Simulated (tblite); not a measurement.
# CH₈FPSi₂: polarizability calculation

System: CH₈FPSi₂, SMILES FC[SiH2]P[SiH3].
Method: GFN1-xTB, R-SCC (tblite 0.8.0).

The geometry comes from this level: GFN2-xTB.

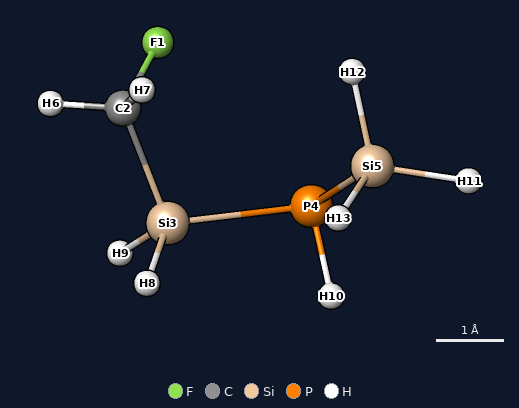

The structure (ball-and-stick view, seen at a tilt; atoms are numbered from 1 in the order of the input).

Key numbers

| quantity | value |
| --- | --- |
| outcome | converged |
| total energy | −17.929824 hartree |
| basis functions | 51 |
| largest force | 0.701 eV/Å |
| HOMO | −11.14 eV |
| LUMO | −6.10 eV |
| dipole moment | 2.77 D |
| hardware | 1 thread of Intel Xeon @ 2.50GHz (Skylake/Cascade Lake), 189 GiB of memory available, shared host |
| wall time | 0.61 s |
| peak memory | 0.067 GiB |

Input file (script.py)
```python
import json
import numpy as np
from tblite.interface import Calculator
from tblite.library import ffi
from tblite.interface import symbols_to_numbers

symbols = list(map(str, np.loadtxt("input.xyz", skiprows=2, usecols=0, dtype=str, ndmin=1)))
numbers = np.array(symbols_to_numbers(symbols))
positions = np.loadtxt("input.xyz", skiprows=2, usecols=(1, 2, 3), ndmin=2) / 0.529177210903

def dipole(field):
    calculator = Calculator("GFN1-xTB", numbers, positions, charge=0, uhf=0)
    calculator.set("verbosity", 0)
    calculator.set("accuracy", 0.01)
    calculator.add("electric-field", ffi.new("double[3]", list(field)))
    return calculator.singlepoint()

F = 0.001  # field step, atomic units
sp = dipole([0.0, 0.0, 0.0])
alpha = np.array([(dipole(F * v).get('dipole') - dipole(-F * v).get('dipole')) / (2 * F) for v in np.eye(3)])
print(f"E = {sp.get('energy'):.8f} Eh")
print("polarizability tensor (bohr^3)")
for row in alpha:
    print("".join(f"{v:12.4f}" for v in row))
w = np.linalg.eigvalsh((alpha + alpha.T) / 2)
print("principal values", np.round(w, 3), " isotropic %.3f" % w.mean())
out = {k: np.asarray(sp.get(k)).tolist() for k in ("energy", "gradient", "charges", "dipole", "orbital-energies", "orbital-occupations")}
out.update(symbols=symbols, positions=(positions * 0.529177210903).tolist(), alpha=alpha.tolist())
json.dump(out, open("results.json", "w"))
```

File input.xyz
```
13

F     -0.619280     2.338610    -0.412690
C     -0.597520     1.686940     0.802070
Si    -1.288650    -0.093340     0.607320
P     -0.515440    -0.897480    -1.318880
Si     1.690660    -0.982070    -0.959950
H     -1.193180     2.291530     1.489040
H      0.442390     1.702170     1.139350
H     -0.895070    -0.802010     1.834020
H     -2.750310    -0.037310     0.526880
H     -0.768050    -2.218280    -0.991980
H      2.245400    -1.877560    -1.974480
H      2.207760     0.375240    -1.114590
H      2.041280    -1.486440     0.373900
```

Run as:
```bash
python script.py
```

Log
```
E = -17.92982421 Eh
polarizability tensor (bohr^3)
    115.4021     -4.7931     -9.5367
     -4.7929     99.4914      6.9719
     -9.5364      6.9721    102.2547
principal values [ 93.387 100.889 122.871]  isotropic 105.716
```

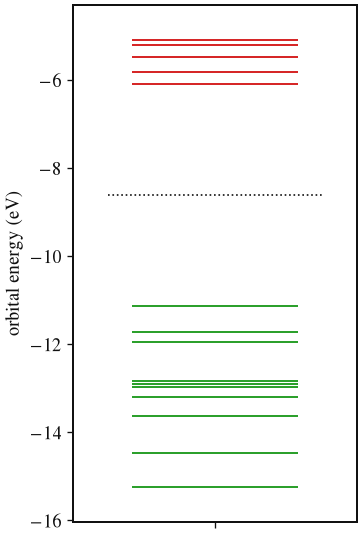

Orbital energies near the frontier; the dotted line parts filled from empty levels, and levels within 0.02 eV of each other stand side by side. Highest filled −11.14 eV, lowest empty −6.10 eV, 5.04 eV apart.
